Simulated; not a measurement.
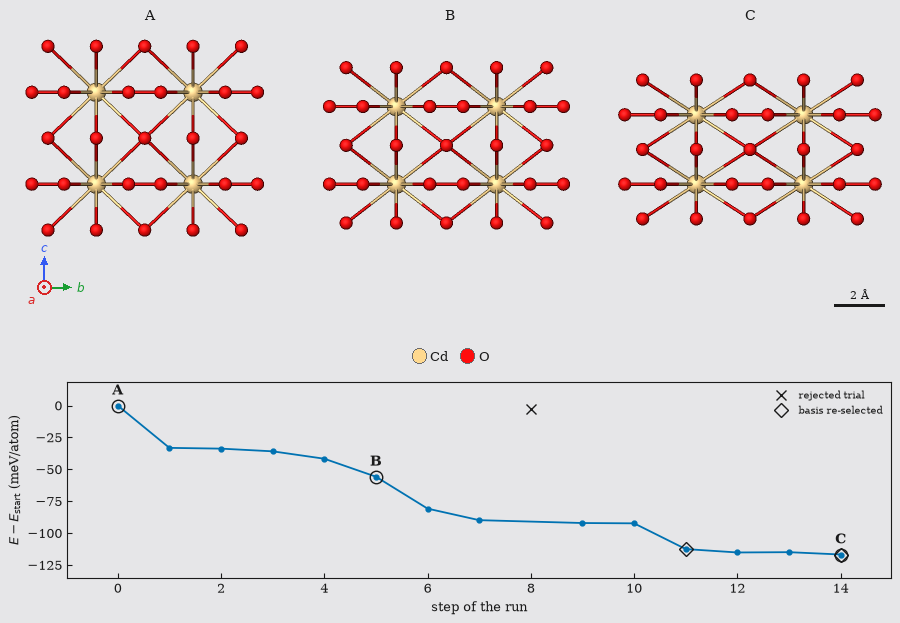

Frames of a relaxation of solid CdO₅ (a generated structure, set up in P6/mmm) (coarse preliminary run), marked on the history of the run. A ball-and-stick model of the cell of the calculation, seen along the a axis.

Computed with an electronic-structure code, DFT PBE, scalar-relativistic, plane waves, PAW.

Input file:
```yaml
crystal:
  lattice:
    - [4.5004684, 0.0, 0.0]
    - [-2.2502342, 3.89751996, 0.0]
    - [0.0, 0.0, 3.70408921]
  atoms:
    - { symbol: Cd, position: [0.0, 0.0, 0.0] }
    - { symbol: O, position: [0.33333333, 0.66666667, 0.0] }
    - { symbol: O, position: [0.66666667, 0.33333333, 0.0] }
    - { symbol: O, position: [0.5, 0.0, 0.5] }
    - { symbol: O, position: [0.5, 0.5, 0.5] }
    - { symbol: O, position: [0.0, 0.5, 0.5] }
basis:
  ecutwfc: 420
kpoints:
  mp_grid: { grid: [6, 6, 6] }
hamiltonian:
  xc: pbe
scf:
  occupations: { method: gaussian, width: 0.1 }
  lower_state_search: "off"
output:
  forces: true
  stress: true
  eigenvalues: true
relax:
  adjacent_minimum: "off"
  f_tol: 0.04
  max_steps: 70
  cell: { stress_tol: 0.4 }
```

Command:
```bash
dft run input.yaml --threads 1 --pin off --max-ram 2560MiB --backend cpu --events-out ev --progress --plain --runs-dir out
```

> What happens along the run?

The atoms keep their places relative to the cell (all moves are under 0.005 Å). The volume changes by −7.0 %, with a = b 4.500 → 4.995 Å (+11.0 %), c 3.704 → 2.797 Å (−24.5 %). Some distances before and after: Cd1–Cd1 3.704 → 2.797 Å, Cd1–O2 2.598 → 2.884 Å, Cd1–O4 2.914 → 2.862 Å. The space group stays P6/mmm (No. 191). The energy falls by 117 meV per atom in 11 accepted moves (14 points after the start). All forces vanish by symmetry, so only the cell relaxes. The pressure goes from −9.28 to 0.18 GPa. The line search rejected the trial step at point 8 of the run. The SCF was repeated twice at an unchanged geometry on a basis and grid sized afresh for the cell, which shifted the energy by 20.2 meV per atom at most. Cost: 50 s on 1 thread of Intel(R) Xeon(R) Processor @ 2.70GHz, with other jobs on the host, peak memory 0.38 GiB. From step 0 to 5: volume −9.1 %, energy −55.7 meV per atom. From step 5 to 14: volume +2.3 %, energy −61.0 meV per atom.

```tsv
step	E − E(0), meV/atom	pressure, GPa	volume, Å³/atom	note
0	0.00	-9.28	10.829	
1	-33.14	0.93	9.889	
2	-33.74	-0.08	9.957	
3	-35.86	-0.77	9.991	
4	-41.65	0.00	9.922	
5	-55.74	1.42	9.845	
6	-80.75	2.05	9.780	
7	-89.80	3.17	9.685	
8	-2.81	-17.29	11.245	rejected
9	-92.04	0.07	9.874	
10	-92.29	-0.03	9.875	
11	-112.46	2.32	9.875	same geometry, new basis
12	-115.12	0.73	10.013	
13	-114.89	-0.13	10.072	
14	-116.72	0.18	10.072	same geometry, new basis
```
